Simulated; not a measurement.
**Single-point calculation, with input and output: LaAg**

System: LaAg (2 atoms in the cell).
Method: DFT PBEsol, scalar-relativistic, plane waves, PAW, no spin polarisation.

It belongs to a series of runs on one base structure; here: volume 26.464 Å³/atom.

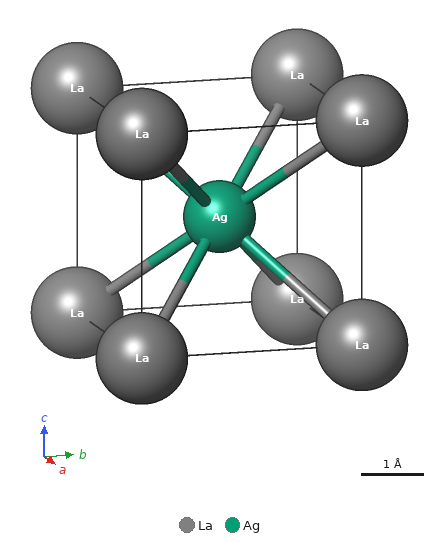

The structure (ball-and-stick view of the cell of the calculation, seen slightly off an axis). Near neighbours in the crystal (not all of them lie inside the picture): La has 8 Ag at 3.25 Å; Ag has 8 La at 3.25 Å.

### The input
```yaml
crystal:
  lattice:
    - [3.7545853503, 0.0, 0.0]
    - [0.0, 3.7545853503, 0.0]
    - [0.0, 0.0, 3.7545853503]
  atoms:
    - { symbol: La, position: [0.0, 0.0, 0.0] }
    - { symbol: Ag, position: [0.5, 0.5, 0.5] }
basis:
  ecutwfc: 420
  ecutrho_ratio: 4
kpoints:
  mp_grid: { grid: [10, 10, 10] }
hamiltonian:
  xc: pbesol
scf:
  occupations: { method: gaussian, width: 0.05 }
output:
  forces: true
  stress: true
  eigenvalues: true
```

Command:
```bash
dft run input.yaml --threads 8 --pin off --max-ram 15360MiB --backend cpu --events-out ev --progress --plain --runs-dir out
```

### Output
```
Engine: dft, x86_64-unknown-linux-gnu
Pseudopotentials: kind: paw
Pseudopotential: La, paw, valence charge 11, recommended cutoff 420 eV (normal), La.paw
Pseudopotential: Ag, paw, valence charge 19, recommended cutoff 420 eV (normal), Ag.paw
Functional definition: PBEsol
  exchange = pbesol_x
  correlation = pbesol_c
Crystal: 2 atoms, lattice volume = 52.928 Å³
Basis set: ecut = 420 eV, 1021 PW (Γ), exchange–correlation on 54×54×54 points (8 copies of the dense FFT grid, shifted against one another)
Bands: 19, of which v1, the nominal top of the filled ones, is band 15 counted from 1 (14 counted from 0)
Symmetry: 48 space group operations
Space group: Pm-3m (ITA 221), of the structure as read, at distance tolerance 3.8e-5 Å
k-points: 56 of 1000
Non-local potential: La, projectors of the file, l = 0: 3, l = 1: 2, l = 2: 2, l = 3: 3
Non-local potential: Ag, projectors of the file, l = 0: 3, l = 1: 2, l = 2: 2, l = 3: 1
PAW form: soft (Blöchl's): semilocal exchange-correlation on the pseudo side does not see the compensation charge
PAW frozen core: La, regenerated for the run's functional, and the local potential with it (the file was generated under x = pbe(κ = 0.804, μ = 0.2195149727645171), c = pbe(β = 0.06672455060314922))
PAW frozen core: Ag, regenerated for the run's functional, and the local potential with it (the file was generated under x = pbe(κ = 0.804, μ = 0.2195149727645171), c = pbe(β = 0.06672455060314922))
PAW one-centre angular grid: La, 590 points (default); XC on 64 Gauss nodes
PAW one-centre angular grid: Ag, 590 points (default); XC on 64 Gauss nodes
Initial density: superposition of atomic densities (neutral atoms: chi_scale 0, normalization atom), corrected by the library's trained network
Initial wavefunctions: pseudopotential atomic-orbital guess
Functional: x = pbesol(κ = 0.804, μ = 0.12345679012345678), c = pbesol(β = 0.046)
SCF iter   1: F=—  HF=-13683.967862 eV  |F-HF|=—  |Δ(HF+E_count)|=         —  Δρ=5.96e-3  dr2=1.68e-2  ethr=1.77e-3  ⟨swp⟩=3.4  Hψ=4034  notcnv=0
preconditioner: auto → Kerker (q_TF=auto, 2.482 Å⁻¹)  [metal: Δε(μ)=0.024 eV  Ē_g=8.882 eV  σ=0.050 eV  W_gap=0.26  n_scr=18 (ndim 8)  ℏωp=22.8 eV  f_vac=0.000  D(μ)=2.87/eV (n_scr^D=26)]
SCF iter   2: F=—  HF=-13683.963953 eV  |F-HF|=—  |Δ(HF+E_count)|=   3.91e-3  Δρ=2.07e-3  dr2=2.52e-3  ethr=5.61e-5  ⟨swp⟩=2.1  Hψ=2326  notcnv=0
SCF iter   3: F=—  HF=-13683.963426 eV  |F-HF|=—  |Δ(HF+E_count)|=   5.27e-4  Δρ=1.19e-3  dr2=9.45e-4  ethr=8.41e-6  ⟨swp⟩=1.2  Hψ=1072  notcnv=0
SCF iter   4: F=—  HF=-13683.963115 eV  |F-HF|=—  |Δ(HF+E_count)|=   3.11e-4  Δρ=1.60e-4  dr2=1.39e-5  ethr=3.15e-6  ⟨swp⟩=2.8  Hψ=1817  notcnv=0
SCF iter   5: F=—  HF=-13683.963104 eV  |F-HF|=—  |Δ(HF+E_count)|=   1.09e-5  Δρ=4.19e-5  dr2=7.83e-7  ethr=4.64e-8  ⟨swp⟩=2.0  Hψ=1554  notcnv=0
SCF iter   6: F=-13683.963104 eV  HF=-13683.963104 eV  |F-HF|=2.67e-9  |Δ(HF+E_count)|=   6.95e-8  Δρ=6.02e-6  dr2=1.57e-8  ethr=3.33e-10  ⟨swp⟩=8.1  Hψ=5205  notcnv=0
SCF 1 converged in 6 iterations: F = -13683.963104 eV  dr2 = 1.57e-8
  greatest PAW one-centre occupation: 1.001 electrons in one spin orbital (limit 2), on the Ag atom at site 1 (counted from 0), in its partial waves of l = 0
SCF converged after 6 iterations
Free energy (F): -13683.963104 eV
Harris-Foulkes:  -13683.963104 eV  (|F-HF|=2.67e-9)
Internal energy: -13683.959418 eV  (E = F + TS)
E sigma→0 (E₀):  -13683.961261 eV
Entropy (-TS):   -0.003686 eV (-1.843 meV/atom)
Fermi energy:    13.409011 eV
--- Per-component energies (eV) ---
  E_band       = -337.685186
  E_kinetic    = 719.623947
  E_local      = -3286.028920  (includes V_loc(G=0)·N_el)
  E_nonlocal   = 177.824074
  E_hartree    = 1453.933054
  E_xc         = -322.295129
  E_vxc        = -381.927206  (∫ρ·V_xc dr)
  E_paw        = -9162.231807  (= ΣΔE_a)
  E_vpaw       = -475.042556  (= ΣTr[D̂ρ^β])
  E_aug_tail   = 0.000287  (compensation charges beyond the density's cutoff)
  E_ewald      = -3265.277171
  E_core_change = 0.492249  (= ΣΔE_core)
  E_smearing   = -0.003686  (= −TS)
  E_closure    = -0.000000  (closes the sum)
  Σ components = -13683.963104   (vs F -13683.963104, Δ=0.00e0)
--- Forces (eV/Å), atoms counted from 1 ---
  atom   1  La     0.00000000     0.00000000    -0.00000000
  atom   2  Ag     0.00000000    -0.00000000    -0.00000000
  max |Σ_I F_I| component: 2.06e-28 eV/Å
--- Stress (GPa, compression-positive) ---
       -0.004695       0.000000       0.000000
        0.000000      -0.004695       0.000000
        0.000000      -0.000000      -0.004695
  P = ⅓ Tr σ = -0.0047 GPa (-0.047 kbar)
--- Band table (eV; the first three rows and the last of 56) ---
  k-point 0: bands = ["-78.8996", "-42.3781", "-42.3781", "-42.3781", "-19.5836", "-2.9237", "-2.9237", "-2.9237", "8.0823", "8.0823", "8.1089", "8.7605", "8.7605", "8.7605", "13.6015", "13.6015", "15.0200", "15.0200", "15.0200"]
  k-point 1: bands = ["-78.8996", "-42.3784", "-42.3781", "-42.3781", "-19.5772", "-3.0103", "-2.9180", "-2.9180", "8.1054", "8.1510", "8.2844", "8.7581", "8.7581", "8.7657", "13.5723", "13.6849", "14.9610", "15.0168", "15.0168"]
  k-point 2: bands = ["-78.8996", "-42.3791", "-42.3780", "-42.3780", "-19.5601", "-3.2282", "-2.9032", "-2.9032", "8.1673", "8.3304", "8.7533", "8.7533", "8.7692", "8.7793", "13.4931", "13.7993", "14.8054", "15.0005", "15.0005"]
  k-point 55: bands = ["-78.8994", "-42.3804", "-42.3804", "-42.3804", "-19.3892", "-3.5114", "-3.5114", "-3.5114", "8.7076", "8.7076", "8.7076", "9.1725", "9.1725", "11.6602", "11.6602", "11.6602", "13.5078", "15.0713", "15.0713"]
```

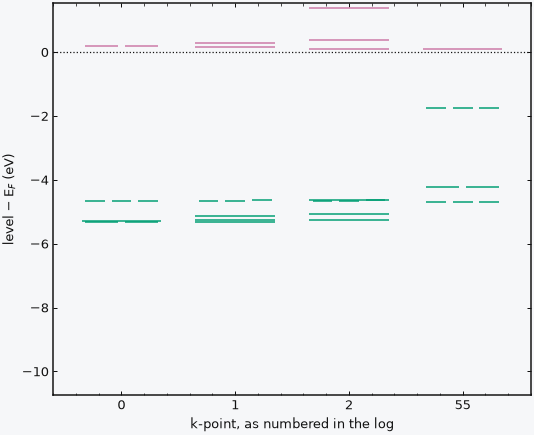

Kohn–Sham levels near the Fermi level (dotted) at the few k-points that the log prints; levels within 0.02 eV of each other stand side by side. The system is metallic on the full mesh.

### Results in brief

| quantity | value |
| --- | --- |
| outcome | converged |
| space group (tolerance 0.01 Å) | Pm-3m (221) |
| electrons treated | 30 |
| free energy | −13683.9631 eV |
| Fermi energy | 13.409 eV |
| gap on the k-point mesh | none (metallic) |
| pressure | 0.00 GPa |
| largest force (length of the vector) | under 0.001 eV/Å |
| hardware | 8 threads of Intel Xeon @ 2.50GHz (Skylake/Cascade Lake), 189 GiB of memory available, shared host |
| wall time | 4.8 s (CPU time 7.6 s) |
| peak memory | 0.45 GiB |
